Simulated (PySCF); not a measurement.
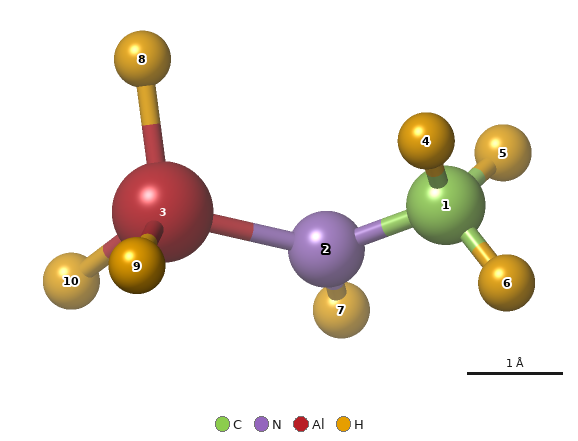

Fig. 1: The structure as given in the input (ball-and-stick view, seen at a tilt; atoms are numbered from 1 in the order of the input). Sticks mark near contacts.

## CH$_{7}$AlN (charge −1): excited-state calculation

The run: excited-state calculation of CH$_{7}$AlN, charge −1. Method and program: TDDFT PBE0/def2-SVPD, vertical, gas phase, core orbitals frozen in the response (PySCF 2.14.0).

The geometry comes from this level: GFN2-xTB.

### Input file
```
{"job": {"kind": "uv", "xc": "PBE0", "basis": "def2-SVPD", "nstates": 8, "ntriplets": 3}, "charge": -1, "multiplicity": 1}
C     -1.468424    -0.128795     0.045046
N     -0.203964     0.550703     0.056076
Al     1.510920    -0.111390    -0.070588
H     -1.274674    -1.197113    -0.052360
H     -2.119679     0.173301    -0.797636
H     -2.054294     0.023668     0.971934
H     -0.350021     1.552939     0.148696
H      1.639091    -1.027894    -1.403544
H      1.852450    -1.021401     1.228239
H      2.477478     1.190636    -0.148391
```

The first line tells a small driver script what to run in PySCF; the rest is the geometry in Å.

Run on 1 CPU thread, shared host.

Run as:
```bash
OMP_NUM_THREADS=1 python <driver script> task.json out
```

### Log
```
coarse grid: 8112 points
cycle   1  E = -339.0390195686  dE = -1.600e-01  |g| = 4.984e-01  |ddm| = 3.726e+00
cycle   2  E = -338.9664727842  dE =  7.255e-02  |g| = 7.729e-01  |ddm| = 1.507e+00
cycle   3  E = -339.1144950707  dE = -1.480e-01  |g| = 6.454e-02  |ddm| = 8.843e-01
cycle   4  E = -339.1155780778  dE = -1.083e-03  |g| = 1.813e-02  |ddm| = 1.321e-01
cycle   5  E = -339.1156614402  dE = -8.336e-05  |g| = 5.894e-03  |ddm| = 3.449e-02
cycle   6  E = -339.1156699391  dE = -8.499e-06  |g| = 1.340e-03  |ddm| = 8.497e-03
final grid: 71696 points
cycle   7  E = -339.1585290846  dE = -1.128e-05  |g| = 6.271e-03  |ddm| = 4.686e-02
cycle   8  E = -339.1585212373  dE =  7.847e-06  |g| = 8.467e-03  |ddm| = 1.474e-02
cycle   9  E = -339.1585388474  dE = -1.761e-05  |g| = 8.399e-04  |ddm| = 8.331e-03
cycle  10  E = -339.1585390044  dE = -1.570e-07  |g| = 1.307e-04  |ddm| = 8.521e-04
cycle  11  E = -339.1585390082  dE = -3.822e-09  |g| = 2.375e-05  |ddm| = 1.939e-04
cycle  12  E = -339.1585390084  dE = -1.801e-10  |g| = 5.476e-06  |ddm| = 5.253e-05
```

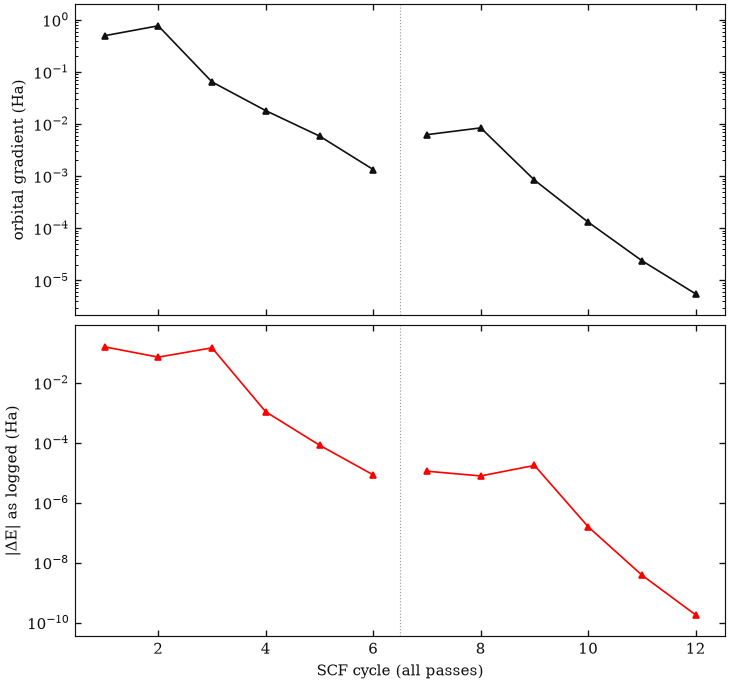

Fig. 2: Convergence of the self-consistent field: orbital gradient and size of the energy change against the SCF cycle. The dotted line marks the change from a coarse to the final integration grid. The first 6 cycles use a coarse grid, the final grid takes over at cycle 7, and the field converges after 12 cycles in all.

```
converged SCF energy = -339.1585390084

Static polarisability (au): isotropic 69.539, principal 65.200 65.473 77.943

Singlet excitations
state   eV       nm        f      main configurations
  1   3.9436    314.4   0.00293   H->L 0.95
  2   4.7308    262.1   0.00232   H->L+1 0.95
  3   5.2213    237.5   0.02618   H->L+2 0.94
  4   5.5033    225.3   0.07039   H-1->L 0.98
  5   5.5829    222.1   0.01294   H->L+3 0.56, H-2->L 0.34
  6   5.7360    216.2   0.02672   H-2->L 0.51, H->L+3 0.39, H->L+4 0.09
  7   5.7715    214.8   0.00140   H->L+4 0.85, H-2->L 0.12
  8   5.9353    208.9   0.03539   H->L+5 0.93

Triplet excitations (Tamm-Dancoff, eV): 3.8377 4.6451 4.9662
```

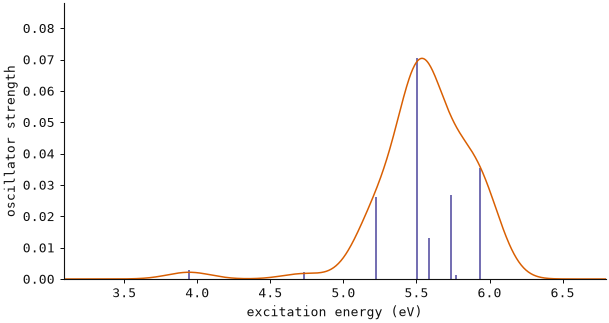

Fig. 3: Computed excitations as sticks (degenerate states added up, dark ones marked on the axis), with a Gaussian envelope of 0.35 eV full width at half maximum, scaled to the tallest. Of the 8 states the lowest lies at 3.94 eV (f = 0.003); the strongest line is at 5.50 eV, or 225 nm (f = 0.070).

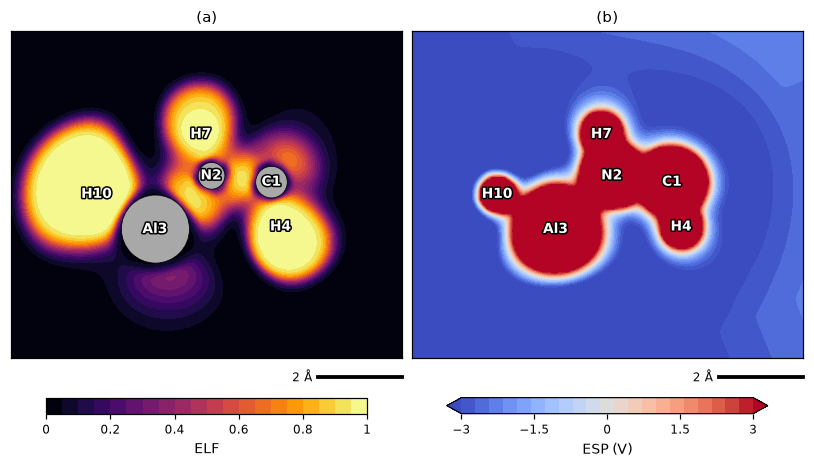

Fig. 4: (a) electron localisation function; (b) electrostatic potential on the plane of atoms N2, C1 and H4. Grey discs, where drawn, cover atomic cores. Atoms in the plane: C, N, Al and H. Al–N (1.84 Å): the ELF peaks at about 0.90 in the valence shell of N, 0.7 Å from its nucleus, and is about 0.65 at the midpoint. N–H (1.02 Å): the ELF climbs to about 1 towards the hydrogen, as it does in any bond to H; a covalent bond by its length. Al–H (1.62 Å): the ELF climbs to about 1 towards the hydrogen.

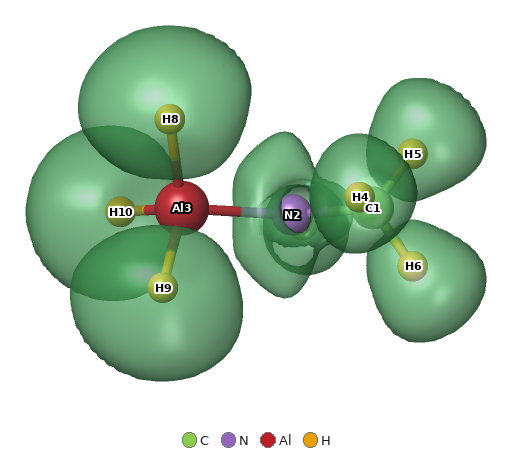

Fig. 5: Isosurface of the ELF at 0.75 (green), seen from the side. Only the valence region is drawn (cores and ρ < 0.01 e/Å³ removed). Values along some short contacts: C–N (1.44 Å): the ELF peaks at about 0.95 between the atoms, which marks a covalent bond. Al–N (1.84 Å): the ELF peaks at about 0.90 in the valence shell of N, 0.7 Å from its nucleus, and is about 0.65 at the midpoint.

### Summary

| quantity | value |
| --- | --- |
| outcome | converged |
| total energy | −339.158539 hartree |
| HOMO | −0.94 eV |
| LUMO | 4.10 eV |
| mean polarisability | 69.54 a.u. |
| lowest singlet excitation | 3.94 eV |
| wall time | 14 s |
| peak memory | 0.5 GiB |

Hardware: one thread of Arm Neoverse N1. The machine was shared with other jobs.
